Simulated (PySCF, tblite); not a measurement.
# C₅H₁₁BN₂: geometry, infrared bands and NMR shifts

What infrared bands and NMR shifts should C₅H₁₁BN₂ (`[H]/N=C/C[B@@H-](C#C)[NH2+]C`) show?

Computed with tblite 0.8.0 and PySCF 2.14.0, with density-fitted response routines of our own, on a single molecule in the gas phase. Atoms are numbered from 0 throughout.

## Step 1: The molecule as given

19 atoms, charge 0, multiplicity 1; geometry from: force field or distance geometry start.

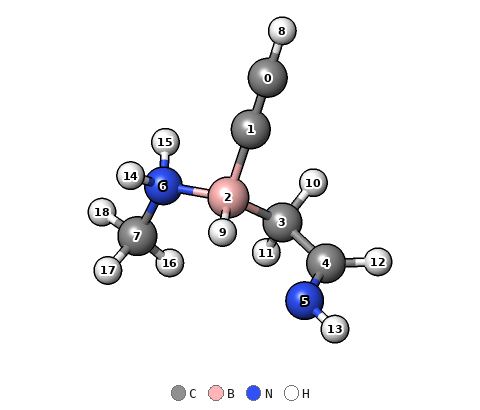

As it starts; carbon grey, boron pink, nitrogen blue, hydrogen white, atoms numbered.

## Step 2: Geometry optimisation with GFN2-xTB

The job: settings as JSON, then the geometry in Å.

```
{"job": {"kind": "relax", "xc": "GFN2-xTB", "basis": "xTB"}, "charge": 0, "multiplicity": 1}
C     -0.692700     2.968200     0.475300
C     -0.459900     1.794200     0.396900
B     -0.145700     0.261300     0.338000
C      0.870300     0.067200    -0.846600
C      2.234200     0.080800    -0.227400
N      2.475800    -0.469200     0.905900
N     -1.495900    -0.405100     0.138800
C     -1.500600    -1.765400    -0.225300
H     -0.923200     4.016100     0.522600
H      0.333100    -0.093700     1.358600
H      0.862400     0.923600    -1.563100
H      0.789100    -0.871300    -1.401100
H      3.059200     0.573100    -0.744300
H      3.421800    -0.461400     1.334600
H     -2.015600    -0.303500     1.066900
H     -2.059900     0.187100    -0.512900
H     -0.766500    -2.100300    -0.951200
H     -1.490600    -2.450700     0.651200
H     -2.505100    -1.941800    -0.724400
```

The run is started by

```
$ OMP_NUM_THREADS=1 python probes_run.py task.json out
```

One launch serves the whole session: the jobs run in the order shown.

What it wrote:

```text
step      E/eV     max force
  0    -632.40433    3.575
  1    -632.75658    1.788
  2    -632.81166    3.804
  3    -632.90080    1.640
  4    -632.95563    1.114
  5    -632.99381    0.506
  6    -633.03894    0.516
  7    -633.05561    0.484
  8    -633.07619    0.289
  9    -633.08941    0.255
 10    -633.10165    0.276
 11    -633.11312    0.284
 12    -633.12665    0.270
 13    -633.14125    0.315
 14    -633.15689    0.352
 15    -633.17275    0.329
 16    -633.18842    0.359
 17    -633.20257    0.332
 18    -633.21314    0.238
 19    -633.22067    0.233
 20    -633.22793    0.210
 21    -633.23653    0.308
 22    -633.24637    0.295
 23    -633.25674    0.260
 24    -633.26725    0.253
 25    -633.27781    0.233
 26    -633.28896    0.247
 27    -633.30025    0.269
 28    -633.31032    0.279
 29    -633.32023    0.233
 30    -633.33021    0.383
 31    -633.24629    2.127
 32    -633.34141    0.198
 33    -633.34607    0.221
 34    -633.35602    0.244
 35    -633.36025    0.245
 36    -633.37839    0.166
 37    -633.38368    0.176
 38    -633.39172    0.219
 39    -633.39753    0.258
 40    -633.40349    0.225
 41    -633.40824    0.162
 42    -633.41171    0.161
 43    -633.41607    0.194
 44    -633.42164    0.208
 45    -633.42638    0.199
 46    -633.43038    0.193
 47    -633.43456    0.195
 48    -633.43901    0.194
 49    -633.44282    0.193
 50    -633.44553    0.162
 51    -633.44716    0.105
 52    -633.44805    0.102
 53    -633.44863    0.063
 54    -633.44921    0.079
 55    -633.45017    0.081
 56    -633.45093    0.080
 57    -633.45163    0.071
 58    -633.45221    0.048
 59    -633.45288    0.068
 60    -633.45377    0.079
 61    -633.45481    0.102
 62    -633.45581    0.077
 63    -633.45657    0.082
 64    -633.45717    0.060
 65    -633.45770    0.075
 66    -633.45840    0.071
 67    -633.45910    0.054
 68    -633.45965    0.059
 69    -633.46015    0.061
 70    -633.46059    0.055
 71    -633.46107    0.053
 72    -633.46152    0.043
 73    -633.46198    0.062
 74    -633.46255    0.072
 75    -633.46339    0.069
 76    -633.46448    0.069
 77    -633.46549    0.066
 78    -633.46608    0.135
 79    -633.46642    0.056
 80    -633.46675    0.038
 81    -633.46716    0.045
 82    -633.46753    0.062
 83    -633.46782    0.051
 84    -633.46804    0.035
 85    -633.46819    0.026
 86    -633.46834    0.027
 87    -633.46845    0.025
 88    -633.46853    0.019
 89    -633.46866    0.023
 90    -633.46887    0.034
 91    -633.46916    0.044
 92    -633.46940    0.042
 93    -633.46969    0.036
 94    -633.47002    0.036
 95    -633.47040    0.038
 96    -633.47077    0.038
 97    -633.47108    0.043
 98    -633.47136    0.042
 99    -633.47171    0.047
100    -633.47205    0.049
101    -633.47237    0.042
102    -633.47259    0.027
103    -633.47276    0.032
104    -633.47295    0.038
105    -633.47311    0.033
106    -633.47323    0.071
107    -633.47339    0.066
108    -633.47356    0.034
109    -633.47379    0.052
110    -633.47389    0.041
111    -633.47409    0.027
112    -633.47426    0.025
113    -633.47449    0.035
114    -633.47469    0.034
115    -633.47487    0.028
116    -633.47500    0.023
117    -633.47511    0.025
118    -633.47521    0.022
119    -633.47531    0.023
120    -633.47540    0.020
121    -633.47548    0.028
122    -633.47559    0.037
123    -633.47573    0.037
124    -633.47589    0.029
125    -633.47603    0.029
126    -633.47612    0.022
127    -633.47621    0.018
128    -633.47632    0.021
129    -633.47642    0.019
130    -633.47652    0.022
131    -633.47658    0.024
132    -633.47663    0.022
133    -633.47669    0.017
134    -633.47675    0.018
135    -633.47679    0.012
136    -633.47682    0.008
```

Along the way: (not every step is listed)

| step | energy from step 0 (eV) | largest force (eV/Å) |
| --- | --- | --- |
| 0 | 0.0000 | 3.5752 |
| 1 | -0.3523 | 1.7878 |
| 2 | -0.4073 | 3.8044 |
| 3 | -0.4965 | 1.6404 |
| 4 | -0.5513 | 1.1142 |
| 5 | -0.5895 | 0.5060 |
| 6 | -0.6346 | 0.5159 |
| 7 | -0.6513 | 0.4840 |
| 8 | -0.6719 | 0.2888 |
| 20 | -0.8236 | 0.2096 |
| 32 | -0.9371 | 0.1981 |
| 44 | -1.0173 | 0.2079 |
| 56 | -1.0466 | 0.0801 |
| 68 | -1.0553 | 0.0590 |
| 80 | -1.0624 | 0.0380 |
| 92 | -1.0651 | 0.0419 |
| 104 | -1.0686 | 0.0377 |
| 116 | -1.0707 | 0.0229 |
| 128 | -1.0720 | 0.0209 |
| 131 | -1.0723 | 0.0239 |
| 132 | -1.0723 | 0.0218 |
| 133 | -1.0724 | 0.0169 |
| 134 | -1.0724 | 0.0182 |
| 135 | -1.0725 | 0.0119 |
| 136 | -1.0725 | 0.0079 |

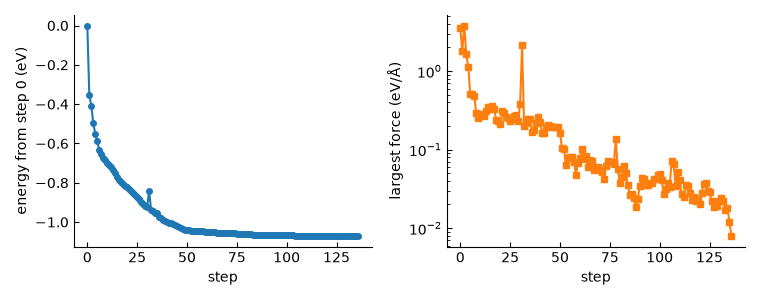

Energy and force, step by step.

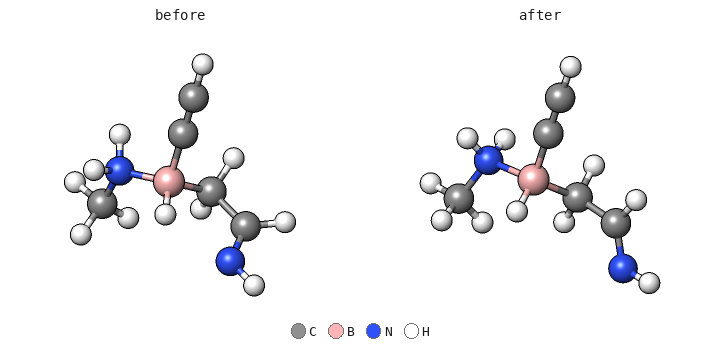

Before and after, at one scale.

Distances of close pairs at the start and the end, largest changes first:

| bond | before (Å) | after (Å) | change (Å) |
| --- | --- | --- | --- |
| B2–N6 | 1.519 | 1.660 | +0.141 |
| B2–C3 | 1.573 | 1.649 | +0.077 |
| N6–C7 | 1.408 | 1.461 | +0.053 |
| N6–H14 | 1.069 | 1.017 | -0.051 |
| C7–H18 | 1.135 | 1.092 | -0.044 |
| N6–H15 | 1.046 | 1.017 | -0.028 |
| C7–H17 | 1.113 | 1.088 | -0.025 |
| C4–N5 | 1.283 | 1.259 | -0.023 |

The next job starts from the end point, and lists it.

## Step 3: Harmonic vibrations with GFN2-xTB

The job: settings as JSON, then the geometry in Å.

```
{"job": {"kind": "ir", "xc": "GFN2-xTB", "basis": "xTB"}, "charge": 0, "multiplicity": 1}
C     -0.645862     2.972231     0.629943
C     -0.445126     1.790209     0.548988
B     -0.182711     0.265816     0.436710
C      0.988311    -0.068073    -0.675477
C      2.321693     0.219863    -0.109142
N      3.137484    -0.704473     0.147736
N     -1.591331    -0.344393    -0.194871
C     -1.765255    -1.790853    -0.084275
H     -0.807661     4.009467     0.708592
H     -0.023306    -0.267737     1.487533
H      0.843176     0.559222    -1.559552
H      0.971832    -1.116019    -0.978317
H      2.510683     1.285832     0.092407
H      4.013778    -0.404114     0.571966
H     -2.343041     0.143903     0.286307
H     -1.604312    -0.057983    -1.170874
H     -0.930580    -2.289508    -0.571276
H     -1.758103    -2.070661     0.966804
H     -2.699473    -2.123477    -0.540662
```

What it wrote:

```text
mode    cm-1     km/mol
  1      25.6      3.74
  2      73.0      2.73
  3      91.6      0.85
  4     111.7      2.44
  5     169.1      3.37
  6     172.7      8.51
  7     232.6     19.59
  8     254.5      1.46
  9     333.9      0.83
 10     402.5      0.42
 11     407.4      8.78
 12     470.5     14.99
 13     631.3     29.63
 14     663.9      5.79
 15     676.5      8.07
 16     715.4     80.61
 17     728.8     75.81
 18     787.1     15.78
 19     906.3      4.66
 20     921.7     28.32
 21     971.8      4.86
 22    1014.1     21.52
 23    1021.8     11.27
 24    1050.3     60.95
 25    1065.0    126.02
 26    1086.0     14.25
 27    1099.3     81.99
 28    1140.1    132.85
 29    1210.9     78.88
 30    1219.5     61.05
 31    1252.2      0.24
 32    1272.8     22.18
 33    1384.1     48.13
 34    1411.1      3.00
 35    1464.1      5.00
 36    1469.1      7.74
 37    1481.3     15.70
 38    1505.2     43.81
 39    1722.7    228.08
 40    2228.7      1.23
 41    2474.7    170.87
 42    2808.3    154.11
 43    2940.8     74.47
 44    2984.7     72.35
 45    2993.8     45.62
 46    3051.3      5.28
 47    3055.6      8.37
 48    3317.9     46.78
 49    3346.6     12.93
 50    3356.5      3.99
 51    3365.6      5.75
```

The strongest bands and the atoms that carry them (share of the mass-weighted mode):

| cm⁻¹ | km/mol | atoms |
| --- | --- | --- |
| 715 | 80.6 | H8 31 %, B2 31 % |
| 1065 | 126.0 | H9 33 %, H15 20 %, B2 12 %, H18 11 % |
| 1099 | 82.0 | N6 33 %, C7 25 % |
| 1140 | 132.8 | B2 24 %, H10 22 %, H9 18 %, H11 13 % |
| 1211 | 78.9 | H10 29 %, H11 24 %, C3 23 % |
| 1723 | 228.1 | C4 60 %, N5 35 % |
| 2475 | 170.9 | H9 93 % |
| 2808 | 154.1 | H12 93 % |

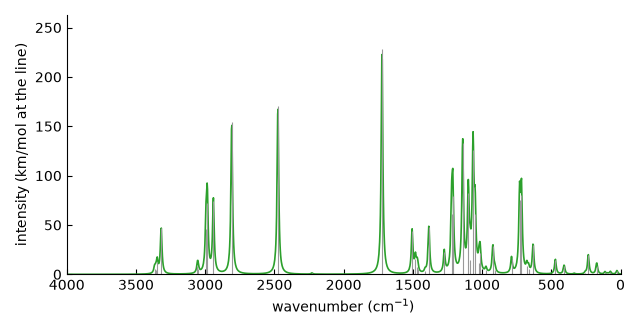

The infrared spectrum from these modes, unscaled. Lines are broadened to a width of 14 cm⁻¹ (Lorentzian).

## Step 4: NMR shieldings: PBE0/pcSseg-1

The job, as its differences from that of step 3:

```diff
@@ -1,2 +1,2 @@
-{"job": {"kind": "ir", "xc": "GFN2-xTB", "basis": "xTB"}, "charge": 0, "multiplicity": 1}
+{"job": {"kind": "nmr", "xc": "PBE0", "basis": "pcSseg-1"}, "charge": 0, "multiplicity": 1}
 C     -0.645862     2.972231     0.629943
```

Level: GIAO PBE0/pcSseg-1 NMR shielding, non-relativistic, gas phase.

What it wrote:

```text
coarse grid: 15464 points
cycle   1  E = -330.8630951230  dE =  8.934e-01  |g| = 5.867e-01  |ddm| = 3.773e+00
cycle   2  E = -330.8310293481  dE =  3.207e-02  |g| = 7.184e-01  |ddm| = 1.591e+00
cycle   3  E = -330.9522883004  dE = -1.213e-01  |g| = 1.721e-01  |ddm| = 8.640e-01
cycle   4  E = -330.9588392318  dE = -6.551e-03  |g| = 5.095e-02  |ddm| = 1.526e-01
cycle   5  E = -330.9593461534  dE = -5.069e-04  |g| = 2.283e-02  |ddm| = 4.647e-02
cycle   6  E = -330.9594605026  dE = -1.143e-04  |g| = 6.724e-03  |ddm| = 2.231e-02
cycle   7  E = -330.9594707351  dE = -1.023e-05  |g| = 1.877e-03  |ddm| = 6.099e-03
cycle   8  E = -330.9594715383  dE = -8.032e-07  |g| = 3.518e-04  |ddm| = 1.754e-03
final grid: 148328 points
cycle   9  E = -331.0015298076  dE = -6.082e-05  |g| = 8.873e-03  |ddm| = 3.981e-02
cycle  10  E = -331.0015256155  dE =  4.192e-06  |g| = 9.952e-03  |ddm| = 1.853e-02
cycle  11  E = -331.0015489744  dE = -2.336e-05  |g| = 2.029e-03  |ddm| = 9.677e-03
cycle  12  E = -331.0015499369  dE = -9.625e-07  |g| = 5.009e-04  |ddm| = 1.682e-03
cycle  13  E = -331.0015499932  dE = -5.627e-08  |g| = 1.706e-04  |ddm| = 4.856e-04
cycle  14  E = -331.0015499994  dE = -6.177e-09  |g| = 5.820e-05  |ddm| = 1.733e-04
cycle  15  E = -331.0015500001  dE = -6.988e-10  |g| = 2.013e-05  |ddm| = 5.579e-05
converged SCF energy = -331.0015500001

GIAO shielding tensors (ppm)
atom      isotropic    diamagn.    paramagn.     s11        s22        s33       span
  0 C       92.786     263.154    -170.368     17.827     27.560    232.970    215.143
  1 C       83.171     259.128    -175.957    -28.637    -17.332    295.483    324.119
  2 B      118.409     187.342     -68.932    109.706    111.885    133.638     23.932
  3 C      147.436     251.874    -104.438    121.847    144.658    175.803     53.956
  4 C        7.574     250.307    -242.732   -101.048     -5.520    129.290    230.338
  5 N      -72.915     315.978    -388.892   -378.648    -59.459    219.363    598.011
  6 N      205.659     320.244    -114.585    196.376    208.243    212.358     15.982
  7 C      155.490     243.644     -88.154    132.994    145.940    187.535     54.541
  8 H       29.872      34.711      -4.839     25.076     25.224     39.317     14.241
  9 H       29.451      31.320      -1.869     27.712     29.812     30.829      3.116
 10 H       30.312      32.288      -1.977     28.795     29.131     33.009      4.214
 11 H       29.941      33.790      -3.850     26.659     30.208     32.956      6.297
 12 H       23.094      29.878      -6.784     20.596     22.471     26.216      5.620
 13 H       21.557      28.076      -6.519     15.046     24.370     25.256     10.209
 14 H       28.692      30.784      -2.092     21.072     27.641     37.363     16.292
 15 H       29.233      32.789      -3.556     24.246     27.212     36.240     11.994
 16 H       28.685      29.402      -0.717     23.324     28.750     33.981     10.656
 17 H       29.065      28.096       0.969     24.887     27.081     35.226     10.339
 18 H       29.169      26.124       3.045     24.072     26.735     36.700     12.627
```

It took 43 s on 1 thread of Arm Neoverse V1, shared host; peak memory 0.85 GiB.

Shifts follow as δ = σ(reference) − σ, with reference shieldings (ppm) from runs at the same level and on the same kind of geometry: ¹H TMS 31.72, ¹³C TMS 186.9, ¹⁵N NH3 267.7, ¹¹B BF3·OEt2 100.1. The references are single molecules in the gas phase, so shifts against H2O, NH3, PH3, H3PO4 or CFCl3 are not on the usual liquid scales and can be off by tens of ppm. Atoms listed in one row are averaged.

| atoms | environment | σ (ppm) | δ (ppm) |
| --- | --- | --- | --- |
| C4 | carbon bonded to C, N, H | 7.6 | 179.4 |
| C1 | carbon bonded to C, B | 83.2 | 103.8 |
| C0 | carbon bonded to C, H | 92.8 | 94.1 |
| C3 | carbon bonded to C, B, 2 H | 147.4 | 39.5 |
| C7 | carbon bonded to N, 3 H | 155.5 | 31.4 |
| H13 | hydrogen on a nitrogen bonded to C | 21.56 | 10.16 |
| H12 | hydrogen on a carbon bonded to C, N | 23.09 | 8.62 |
| H14 | hydrogen on a nitrogen bonded to C, B | 28.69 | 3.02 |
| H16, H17, H18 | hydrogen on a carbon bonded to N | 28.97 | 2.74 |
| H15 | hydrogen on a nitrogen bonded to C, B | 29.23 | 2.48 |
| H9 | hydrogen on a boron bonded to 2 C, N | 29.45 | 2.27 |
| H8 | hydrogen on a carbon bonded to C | 29.87 | 1.84 |
| H11 | hydrogen on a carbon bonded to C, B | 29.94 | 1.78 |
| H10 | hydrogen on a carbon bonded to C, B | 30.31 | 1.41 |
| B2 | boron bonded to 2 C, N, H | 118.4 | -18.3 |
| N5 | nitrogen bonded to C, H | -72.9 | 340.6 |
| N6 | nitrogen bonded to C, B, 2 H | 205.7 | 62.1 |

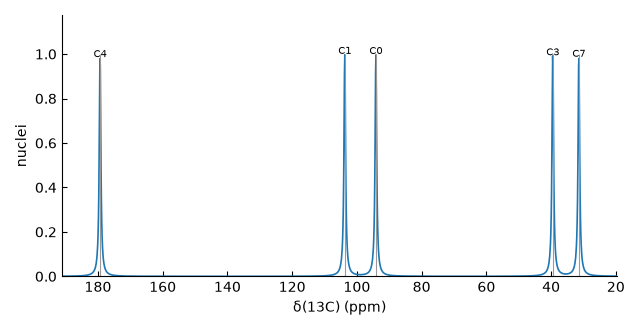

¹³C lines at the computed shifts, without couplings. Lines are broadened to a width of 0.59 ppm (Lorentzian).

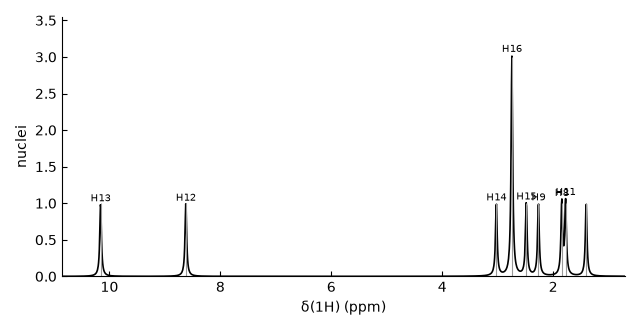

¹H lines at the computed shifts, without couplings. Lines are broadened to a width of 0.04 ppm (Lorentzian).

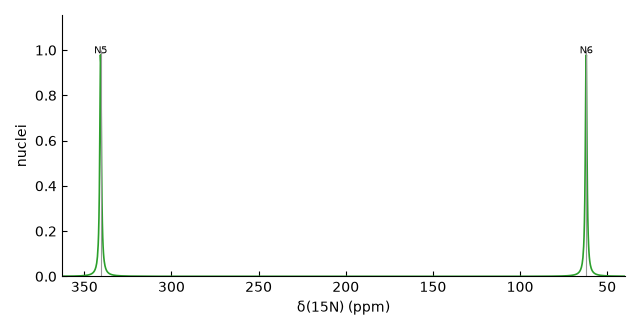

¹⁵N lines at the computed shifts, without couplings. Lines are broadened to a width of 1 ppm (Lorentzian).

Charges from the same density, by scheme (e):

| atoms | Mulliken | IAO | Hirshfeld | ESP fit |
| --- | --- | --- | --- | --- |
| C0 | -0.37 | -0.28 | -0.15 | -0.34 |
| C1 | -0.03 | -0.13 | -0.13 | -0.40 |
| B2 | 0.33 | -0.07 | 0.03 | 0.56 |
| C3 | -0.40 | -0.40 | -0.16 | -0.34 |
| C4 | 0.01 | 0.08 | 0.05 | 0.35 |
| N5 | -0.36 | -0.47 | -0.26 | -0.76 |
| N6 | -0.43 | -0.28 | -0.03 | -0.38 |
| C7 | -0.13 | -0.31 | -0.04 | -0.20 |

ESP fit charges:

C0 -0.34; C1 -0.40; B2 0.56; C3 -0.34; C4 0.35; N5 -0.76; N6 -0.38; C7 -0.20; H8 0.27; H9 -0.19; H10 0.06; H11 0.07; H12 0.03; H13 0.35; H14 0.30; H15 0.28; H16 0.12; H17 0.12; H18 0.10

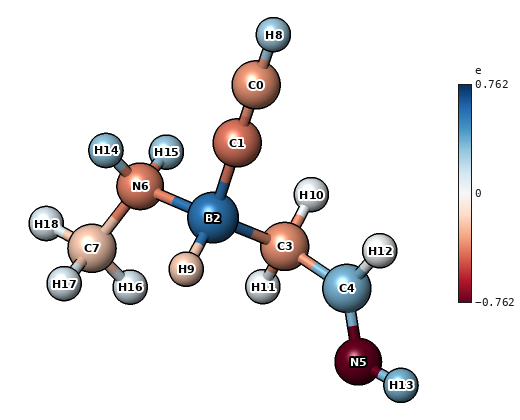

ESP fit charges, as colours on the atoms.

Mayer bond orders: C0–C1 2.56, C1–B2 0.92, B2–C3 0.89, C3–C4 1.04, C4–N5 2.03, B2–N6 0.53, N6–C7 0.95.

Orbitals, density, ELF and potential are computed afterwards from the orbital file.

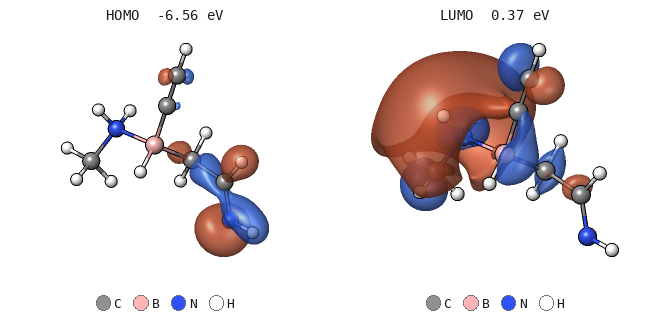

Frontier orbitals at PBE0/pcSseg-1; each surface holds 70 % of the orbital's density, blue and red mark the sign.

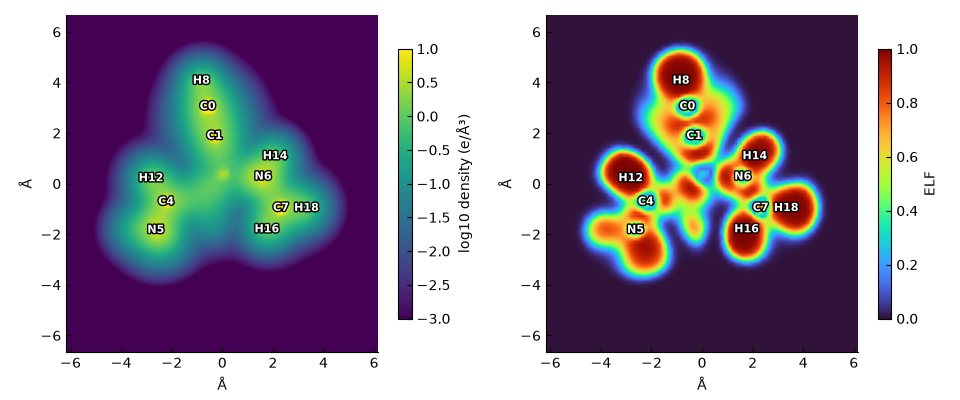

Density (left) and ELF (right) in a plane through or near 11 of the atoms.

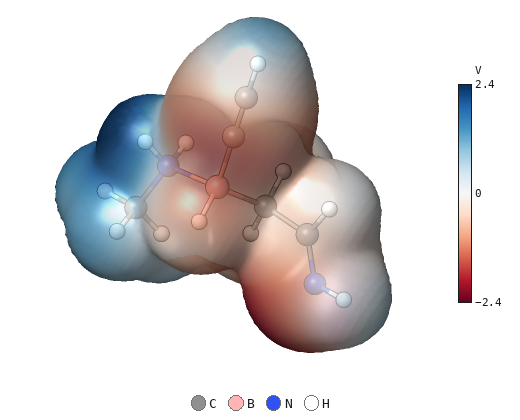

The potential that a unit positive charge feels on the 0.002 e/bohr³ surface, from -2.27 V near N5 to 2.40 V near H15.

## Step 5: Summary of results

```
                                                              quantity                                                      value
                             strongest single infrared mode (GFN2-xTB)                                      1723 cm⁻¹, 228 km/mol
                                          zero-point energy (GFN2-xTB)                                              98.0 kcal/mol
                                ¹³C shifts against TMS (PBE0/pcSseg-1)                         179.4, 103.8, 94.1, 39.5, 31.4 ppm
¹H shifts against TMS (PBE0/pcSseg-1, means over atoms taken as alike)  10.16, 8.62, 3.02, 2.74, 2.48, 2.27, 1.84, 1.78, 1.41 ppm
                           ¹¹B shifts against BF3·OEt2 (PBE0/pcSseg-1)                                                  -18.3 ppm
                                ¹⁵N shifts against NH3 (PBE0/pcSseg-1)                                            340.6, 62.1 ppm
                                 surface potential, least and greatest                                         -2.27 V and 2.40 V
```

The optimisation took 136 steps and gained 1.072 eV; among the close pairs (by a distance rule), B2–N6 changed most, from 1.519 to 1.660 Å. No mode is imaginary among the 51: a minimum at this level. The strongest single mode, at 1723 cm⁻¹, moves mainly C4 and N5. Unscaled tight-binding wavenumbers are off by several per cent, some by more. Its intensities can rank the bands wrongly. At PBE0/pcSseg-1: Shielding is most anisotropic at N5 (span 598 ppm, paramagnetic term -389 ppm).
